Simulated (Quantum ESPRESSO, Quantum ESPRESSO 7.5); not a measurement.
**Ionisation energy and electron affinity at SiC(110)**

How deep do the band edges lie under the vacuum at SiC(110), and what does relaxation change?

Program: Quantum ESPRESSO 7.5. Level of theory: plane-wave DFT, PBE, GBRV ultrasoft pseudopotentials. Results are calculated unless marked as measured.

### Step 1. Starting point

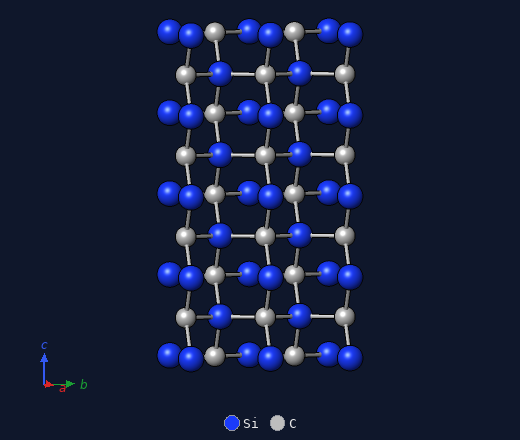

Start, viewed from the side, with the c axis up; silicon blue, carbon light grey. 1×2×1 cells are drawn. Some periodic images of atoms are drawn too.

The cell holds 18 atoms: 9 Si and 9 C. Cell: a = 4.380 Å, b = 3.097 Å, c = 28.389 Å, α = 90.0°, β = 90.0°, γ = 90.0°. It derives from SiC. Vacuum lies along c.

### Step 2. Self-consistent run of the ideal slab

First the slab as cut from the crystal, for comparison.

ideal.in reads:

```
&control
  prefix = 'ideal'
  outdir = './out'
  pseudo_dir = './pseudo'
  calculation = 'scf'
  tprnfor = .true.
/
&system
  ibrav = 0
  nat = 18
  ntyp = 2
  ecutwfc = 40
  ecutrho = 200
  occupations = 'smearing'
  smearing = 'fd'
  degauss = 0.002
/
&electrons
  conv_thr = 1e-07
  mixing_beta = 0.4
  electron_maxstep = 120
  mixing_mode = 'plain'
/
ATOMIC_SPECIES
  Si  28.0850  si_pbe_v1.uspp.F.UPF
  C   12.0110  c_pbe_v1.2.uspp.F.UPF
CELL_PARAMETERS angstrom
  4.38000000000000 0.00000000000000 0.00000000000000
  0.00000000000000 3.09712770159708 0.00000000000000
  0.00000000000000 0.00000000000000 28.38851080638831
ATOMIC_POSITIONS crystal
  Si  0.000000000000 0.000000000000 0.281804144450
  C   0.250000000000 0.500000000000 0.281804144450
  Si  0.500000000000 0.500000000000 0.336353108337
  C   0.750000000000 0.000000000000 0.336353108337
  Si  0.000000000000 0.000000000000 0.390902072225
  C   0.250000000000 0.500000000000 0.390902072225
  Si  0.500000000000 0.500000000000 0.445451036112
  C   0.750000000000 0.000000000000 0.445451036112
  Si  0.000000000000 0.000000000000 0.500000000000
  C   0.250000000000 0.500000000000 0.500000000000
  Si  0.500000000000 0.500000000000 0.554548963888
  C   0.750000000000 0.000000000000 0.554548963888
  Si  0.000000000000 0.000000000000 0.609097927775
  C   0.250000000000 0.500000000000 0.609097927775
  Si  0.500000000000 0.500000000000 0.663646891663
  C   0.750000000000 0.000000000000 0.663646891663
  Si  0.000000000000 0.000000000000 0.718195855550
  C   0.250000000000 0.500000000000 0.718195855550
K_POINTS automatic
  4 6 1 0 0 0
```

Run with:

```
> OMP_NUM_THREADS=1 mpirun -n 4 pw.x -nk 2 -in ideal.in > ideal.out
```

Output:

```text
Program PWSCF v.7.5 starts
[citation notice left out]

     Parallel version (MPI & OpenMP), running on       4 processor cores
     Number of MPI processes:                 4
     Threads/MPI process:                     1

     MPI processes distributed on     1 nodes
[...]
Current dimensions of program PWSCF are:
     Max number of different atomic species (ntypx) = 10
     Max number of k-points (npk) =  40000
     Max angular momentum in pseudopotentials (lmaxx) =  4
     Message from routine setup:
     using ibrav=0 with symmetry is DISCOURAGED, use correct ibrav instead

     K-points division:     npool     =       2
     R & G space division:  proc/nbgrp/npool/nimage =       2
     Subspace diagonalization in iterative solution of the eigenvalue problem:
     a serial algorithm will be used

     Parallelization info
     --------------------
     sticks:   dense  smooth     PW     G-vecs:    dense   smooth      PW
     Min         386     307     95                62111    44413    7513
     Max         389     308     96                62120    44432    7524
     Sum         775     615    191               124231    88845   15037

     Using Slab Decomposition

     bravais-lattice index     =            0
     lattice parameter (alat)  =       8.2770  a.u.
     unit-cell volume          =    2598.7975 (a.u.)^3
     number of atoms/cell      =           18
     number of atomic types    =            2
     number of electrons       =        72.00
     number of Kohn-Sham states=           43
     kinetic-energy cutoff     =      40.0000  Ry
     charge density cutoff     =     200.0000  Ry
     scf convergence threshold =      1.0E-07
     mixing beta               =       0.4000
     number of iterations used =            8  plain     mixing
     Exchange-correlation= SLA  PW   PBE  PBE
                           (   1   4   3   4   0   0   0)

     celldm(1)=   8.277000  celldm(2)=   0.000000  celldm(3)=   0.000000
     celldm(4)=   0.000000  celldm(5)=   0.000000  celldm(6)=   0.000000

     crystal axes: (cart. coord. in units of alat)
               a(1) = (   1.000000   0.000000   0.000000 )
               a(2) = (   0.000000   0.707107   0.000000 )
               a(3) = (   0.000000   0.000000   6.481395 )

     reciprocal axes: (cart. coord. in units 2 pi/alat)
               b(1) = (  1.000000  0.000000  0.000000 )
               b(2) = (  0.000000  1.414214  0.000000 )
               b(3) = (  0.000000  0.000000  0.154288 )

     PseudoPot. # 1 for Si read from file:
     ./pseudo/si_pbe_v1.uspp.F.UPF
     Pseudo is Ultrasoft + core correction, Zval =  4.0
     Generated by new atomic code, or converted to UPF format
     Using radial grid of  899 points,  6 beta functions with:
                l(1) =   0
                l(2) =   0
                l(3) =   1
                l(4) =   1
                l(5) =   2
                l(6) =   2
     Q(r) pseudized with  8 coefficients,  rinner =    0.900   0.900   0.900
                                                       0.900   0.900

     PseudoPot. # 2 for C  read from file:
     ./pseudo/c_pbe_v1.2.uspp.F.UPF
     Pseudo is Ultrasoft + core correction, Zval =  4.0
     Generated by new atomic code, or converted to UPF format
     Using radial grid of  721 points,  4 beta functions with:
                l(1) =   0
                l(2) =   0
                l(3) =   1
                l(4) =   1
     Q(r) pseudized with  8 coefficients,  rinner =    1.100   1.100   1.100

     atomic species   valence    mass     pseudopotential
     Si                4.00    28.08500     Si( 1.00)
     C                 4.00    12.01100     C ( 1.00)

      4 Sym. Ops. (no inversion) found

   Cartesian axes

     site n.     atom                  positions (alat units)
         1        Si     tau(   1) = (   0.0000000   0.0000000   1.8264840  )
         2        C      tau(   2) = (   0.2500000   0.3535534   1.8264840  )
         3        Si     tau(   3) = (   0.5000000   0.3535534   2.1800374  )
         4        C      tau(   4) = (   0.7500000   0.0000000   2.1800374  )
         5        Si     tau(   5) = (   0.0000000   0.0000000   2.5335908  )
         6        C      tau(   6) = (   0.2500000   0.3535534   2.5335908  )
         7        Si     tau(   7) = (   0.5000000   0.3535534   2.8871442  )
         8        C      tau(   8) = (   0.7500000   0.0000000   2.8871442  )
         9        Si     tau(   9) = (   0.0000000   0.0000000   3.2406976  )
        10        C      tau(  10) = (   0.2500000   0.3535534   3.2406976  )
        11        Si     tau(  11) = (   0.5000000   0.3535534   3.5942510  )
        12        C      tau(  12) = (   0.7500000   0.0000000   3.5942510  )
        13        Si     tau(  13) = (   0.0000000   0.0000000   3.9478044  )
        14        C      tau(  14) = (   0.2500000   0.3535534   3.9478044  )
        15        Si     tau(  15) = (   0.5000000   0.3535534   4.3013578  )
        16        C      tau(  16) = (   0.7500000   0.0000000   4.3013578  )
        17        Si     tau(  17) = (   0.0000000   0.0000000   4.6549111  )
        18        C      tau(  18) = (   0.2500000   0.3535534   4.6549111  )

     number of k points=    12  Fermi-Dirac smearing, width (Ry)=  0.0020
                       cart. coord. in units 2pi/alat
        k(    1) = (   0.0000000   0.0000000   0.0000000), wk =   0.0833333
        k(    2) = (   0.0000000   0.2357023   0.0000000), wk =   0.1666667
        k(    3) = (   0.0000000   0.4714045   0.0000000), wk =   0.1666667
        k(    4) = (   0.0000000  -0.7071068   0.0000000), wk =   0.0833333
        k(    5) = (   0.2500000   0.0000000   0.0000000), wk =   0.1666667
        k(    6) = (   0.2500000   0.2357023   0.0000000), wk =   0.3333333
        k(    7) = (   0.2500000   0.4714045   0.0000000), wk =   0.3333333
        k(    8) = (   0.2500000  -0.7071068   0.0000000), wk =   0.1666667
        k(    9) = (  -0.5000000   0.0000000   0.0000000), wk =   0.0833333
        k(   10) = (  -0.5000000   0.2357023   0.0000000), wk =   0.1666667
        k(   11) = (  -0.5000000   0.4714045   0.0000000), wk =   0.1666667
        k(   12) = (  -0.5000000  -0.7071068   0.0000000), wk =   0.0833333

     Dense  grid:   124231 G-vectors     FFT dimensions: (  40,  27, 243)

     Smooth grid:    88845 G-vectors     FFT dimensions: (  36,  24, 216)

     Estimated max dynamical RAM per process >     184.71 MB

     Estimated total dynamical RAM >     708.53 MB

     Initial potential from superposition of free atoms

[...]
iteration #  4     ecut=    40.00 Ry     beta= 0.40
[...]
negative rho (up, down):  9.691E-04 0.000E+00

[...]
total energy              =    -189.57308140 Ry
     estimated scf accuracy    <       0.22553239 Ry

     iteration #  5     ecut=    40.00 Ry     beta= 0.40
[...]
negative rho (up, down):  1.035E-03 0.000E+00

[...]
total energy              =    -189.58777096 Ry
     estimated scf accuracy    <       0.02819445 Ry

     iteration #  6     ecut=    40.00 Ry     beta= 0.40
[...]
negative rho (up, down):  1.064E-03 0.000E+00

[...]
total energy              =    -189.59203899 Ry
     estimated scf accuracy    <       0.02340213 Ry

     iteration #  7     ecut=    40.00 Ry     beta= 0.40
[...]
negative rho (up, down):  1.071E-03 0.000E+00

[...]
total energy              =    -189.59233570 Ry
     estimated scf accuracy    <       0.00450370 Ry

     iteration #  8     ecut=    40.00 Ry     beta= 0.40
[...]
c_bands:  2 eigenvalues not converged
[...]
negative rho (up, down):  1.076E-03 0.000E+00

[...]
total energy              =    -189.59315906 Ry
     estimated scf accuracy    <       0.00055983 Ry

     iteration #  9     ecut=    40.00 Ry     beta= 0.40
[...]
negative rho (up, down):  1.080E-03 0.000E+00

[...]
total energy              =    -189.59326073 Ry
     estimated scf accuracy    <       0.00007171 Ry

     iteration # 10     ecut=    40.00 Ry     beta= 0.40
[...]
negative rho (up, down):  1.082E-03 0.000E+00

[...]
total energy              =    -189.59328769 Ry
     estimated scf accuracy    <       0.00000957 Ry

     iteration # 11     ecut=    40.00 Ry     beta= 0.40
[...]
negative rho (up, down):  1.083E-03 0.000E+00

[...]
total energy              =    -189.59328752 Ry
     estimated scf accuracy    <       0.00000369 Ry

     iteration # 12     ecut=    40.00 Ry     beta= 0.40
[...]
negative rho (up, down):  1.084E-03 0.000E+00

[...]
total energy              =    -189.59328833 Ry
     estimated scf accuracy    <       0.00000090 Ry

     iteration # 13     ecut=    40.00 Ry     beta= 0.40
[...]
negative rho (up, down):  1.085E-03 0.000E+00

[...]
End of self-consistent calculation

          k = 0.0000 0.0000 0.0000 ( 11101 PWs)   bands (ev):

   -13.5869 -13.0949 -12.3708 -11.4397 -10.3483  -9.3354  -8.8112  -8.5091
    -8.4757  -6.0881  -5.7393  -5.3609  -4.8357  -3.9636  -3.6368  -3.5518
    -2.7714  -2.5235  -2.4684  -1.5605  -1.5054  -1.3241  -1.1302  -0.9371
    -0.6164  -0.2099  -0.0043   0.5423   0.6577   0.7873   1.1657   1.4409
     1.7190   1.7246   1.8285   1.8940   3.3732   3.6181   3.6333   4.3859
     5.2485   6.1714   6.2031

          k = 0.0000 0.2357 0.0000 ( 11084 PWs)   bands (ev):

   -13.2316 -12.7429 -12.0245 -11.1028 -10.0288  -9.0678  -8.7068  -8.3375
    -8.3285  -5.8369  -5.5353  -5.2529  -4.8127  -3.9582  -3.3687  -3.2684
    -3.0169  -2.7099  -2.5970  -2.3595  -2.2177  -2.0009  -1.3468  -1.2993
    -1.2847  -0.9430  -0.5570  -0.2037  -0.0203   0.0910   0.0994   0.4056
     0.5382   0.7876   1.6474   1.7014   3.5547   3.6675   4.7086   5.8199
     6.3618   6.3737   6.5366

          k = 0.0000 0.4714 0.0000 ( 11152 PWs)   bands (ev):

   -12.1960 -11.7196 -11.0241 -10.1478  -9.1974  -9.0674  -8.8127  -8.1704
    -8.1656  -5.5330  -5.4950  -5.3337  -5.1749  -4.7604  -3.8860  -3.7410
    -3.4529  -2.8623  -2.7451  -2.5262  -2.4526  -2.2578  -2.2408  -2.1611
    -1.7105  -1.6199  -1.4865  -0.9905  -0.9479  -0.9405  -0.8409  -0.6584
    -0.3579   0.4906   1.5718   1.6544   3.2313   3.3220   4.1907   4.3223
     5.1314   5.3941   5.9566

          k = 0.0000-0.7071 0.0000 ( 11136 PWs)   bands (ev):

   -10.6577 -10.5834 -10.2571 -10.1011  -9.6855  -9.4402  -9.1068  -8.3086
    -8.1141  -5.9536  -5.5870  -5.2371  -4.6961  -4.5494  -4.2906  -4.2586
    -4.2215  -4.1710  -2.6674  -2.6345  -2.3491  -2.2931  -1.9671  -1.9173
    -1.7157  -1.6930  -1.6451  -1.5996  -1.4246  -1.2643  -0.9690  -0.7239
    -0.2645  -0.1130   2.1486   2.2342   2.3751   2.3785   3.2741   3.6725
     4.2340   5.0479   5.5067

          k = 0.2500 0.0000 0.0000 ( 11041 PWs)   bands (ev):

   -13.1885 -12.7062 -12.0038 -11.1243 -10.2415 -10.1708  -9.9189  -9.3311
    -9.3077  -6.0525  -5.8720  -5.1373  -4.8160  -4.3565  -4.0131  -2.7582
    -2.1372  -2.0416  -1.4619  -1.2513  -1.1865  -1.1327  -0.8344  -0.3676
    -0.2548  -0.1741   0.1548   0.5527   0.6565   0.7729   0.8627   0.8909
     1.3624   1.3675   1.7789   1.8638   3.3402   3.3810   4.1778   5.0139
     5.8352   6.6648   6.6768

          k = 0.2500 0.2357 0.0000 ( 11074 PWs)   bands (ev):

   -12.8398 -12.3611 -11.6649 -10.7965  -9.9886  -9.8741  -9.6711  -9.0589
    -9.0184  -5.7896  -5.6179  -4.9668  -4.7449  -4.6136  -3.9262  -2.7145
    -2.6644  -2.6619  -2.1618  -1.9169  -1.5716  -1.4370  -1.3168  -1.2096
    -1.0480  -0.7497  -0.5594  -0.4741  -0.3153  -0.3076   0.1441   0.2745
     0.8080   1.0185   1.8869   2.0015   3.2793   3.3246   5.2972   6.2772
     6.3688   6.4966   7.0348

[...]
the Fermi energy is     2.3455 ev

!    total energy              =    -189.59328843 Ry
     estimated scf accuracy    <       0.00000005 Ry
     smearing contrib. (-TS)   =      -0.00045795 Ry
     internal energy E=F+TS    =    -189.59283048 Ry

     The total energy is F=E-TS. E is the sum of the following terms:
     one-electron contribution =   -3067.15467293 Ry
     hartree contribution      =    1559.18338734 Ry
     xc contribution           =     -72.15155084 Ry
     ewald contribution        =    1390.53000594 Ry

     convergence has been achieved in  13 iterations

     negative rho (up, down):  1.085E-03 0.000E+00

     Forces acting on atoms (cartesian axes, Ry/au):

     atom    1 type  1   force =     0.11303759   -0.00000000    0.06775381
     atom    2 type  2   force =    -0.07371673    0.00000000   -0.01855578
     atom    3 type  1   force =    -0.01496831    0.00000000   -0.03654426
     atom    4 type  2   force =    -0.03490361   -0.00000000   -0.01599111
     atom    5 type  1   force =     0.01658424    0.00000000   -0.00150973
     atom    6 type  2   force =    -0.00085792    0.00000000    0.00815982
     atom    7 type  1   force =    -0.00408140    0.00000000   -0.00179263
     atom    8 type  2   force =    -0.00368654    0.00000000   -0.00151346
     atom    9 type  1   force =     0.00504766    0.00000000    0.00000000
     atom   10 type  2   force =     0.00013769    0.00000000    0.00000000
     atom   11 type  1   force =    -0.00408140    0.00000000    0.00179263
     atom   12 type  2   force =    -0.00368654    0.00000000    0.00151346
     atom   13 type  1   force =     0.01658424    0.00000000    0.00150973
     atom   14 type  2   force =    -0.00085792    0.00000000   -0.00815982
     atom   15 type  1   force =    -0.01496831    0.00000000    0.03654426
     atom   16 type  2   force =    -0.03490361    0.00000000    0.01599111
     atom   17 type  1   force =     0.11303759    0.00000000   -0.06775381
     atom   18 type  2   force =    -0.07371673    0.00000000    0.01855578

     Total force =     0.230535     Total SCF correction =     0.000518

[...]
=------------------------------------------------------------------------------=
   JOB DONE.
=------------------------------------------------------------------------------=
```

Wall time 42 s (4 MPI ranks of Arm Neoverse V2, shared host); peak memory 0.58 GiB; 2.8 min of CPU time.

Read from the output:

* free energy: -2579.5481 eV
* energy at zero smearing: -2579.5450 eV
* Fermi energy: 2.345 eV

### Step 3. Potential by pp.x of the ideal slab

The vacuum level is read from the electrostatic potential (plot_num = 11), averaged over planes.

ideal.pot.in reads:

```
&inputpp
  prefix = 'ideal'
  outdir = './out'
  filplot = 'ideal.pot.dat'
  plot_num = 11
/
```

Run with:

```
> OMP_NUM_THREADS=1 mpirun -n 4 pp.x -in ideal.pot.in > ideal.pot.out
```

Output:

```text
[banner, memory and clock lines left out]
Program POST-PROC v.7.5 starts

          URL

     ./out/ideal.save/

     IMPORTANT: XC functional enforced from input :
     Exchange-correlation= PBE
                           (   1   4   3   4   0   0   0)
     Any further DFT definition will be discarded
     Please, verify this is what you really want

     negative rho (up, down):  1.085E-03 0.000E+00

     Calling punch_plot, plot_num =  11
     Writing data to file  ideal.pot.dat
     Message from routine chdens:
     namelist plot not found or invalid, exiting
```

Elapsed: 0.92 s, on 4 MPI ranks; peak memory 0.13 GiB; 3.3 s of CPU time.

This step gave:

| Property | Result |
| --- | --- |
| slope of the potential above | 8.65e-5 eV/Å |
| upper vacuum line continued to the top atoms, over the Fermi level | 5.040 eV |
| slope of the potential below | -5.48e-5 eV/Å |
| lower vacuum line continued to the bottom atoms, over the Fermi level | 5.040 eV |
| vacuum level at the upper face over a Fermi level inside the gap | 5.040 eV |
| vacuum level at the lower face over a Fermi level inside the gap | 5.040 eV |

### Step 4. Macroscopic average

A running mean over two layers gives the mean potential in the slab's middle.

ideal.avg.in reads:

```
1
ideal.pot.dat
1.0
367
3
5.8527231290
```

Run with:

```
> OMP_NUM_THREADS=1 average.x < ideal.avg.in > ideal.avg.out
```

Output:

```text
[banner, memory and clock lines left out]
Program AVERAGE v.7.5 starts

          URL

     Reading header from file  ideal.pot.dat
     Reading data from file  ideal.pot.dat
     Output written to file avg.dat

[...]
```

Wall time 0.51 s (1 MPI rank); peak memory 0.11 GiB.

Numbers from this step:

* average.x's running mean in the middle layers, on the run's own zero: -5.684 eV
* mean potential by an exact Fourier window in the middle layers, on the run's own zero: -5.684 eV

Electrostatic potential energy of an electron; zero at the Fermi level; window 3.0971 Å. Potential energy, running mean against z:

```csv
z (Å),"potential energy, running mean (eV)"
0,5.04
2,5.04
4,5.03
6,3.77
8,-4.55
10,-7.85
12,-8.01
14,-8.03
16,-8.01
18,-7.91
20,-6.39
22,2.04
24,5.02
26,5.04
28,5.04
```

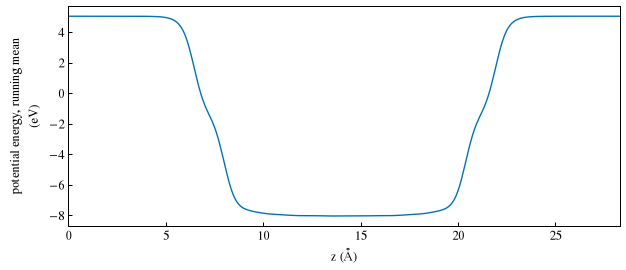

Potential energy, running mean against z.

[end of part 1 of 6]

[Logs are printed without paths, hosts, clocks, repeated set-up lines and the standing remarks that a program may print on its own settings, such as how far it seeks lower states.]

[Hosts, paths, dates, database ids (printed as entryN), source tags and the programs' standing remarks are cut or masked in the printed files.]

[Maps of the electrostatic potential energy from the unnamed code leave out the sawtooth potential of an applied field or a dipole correction, so their vacuum need not be flat; planar profiles and work functions include it.]
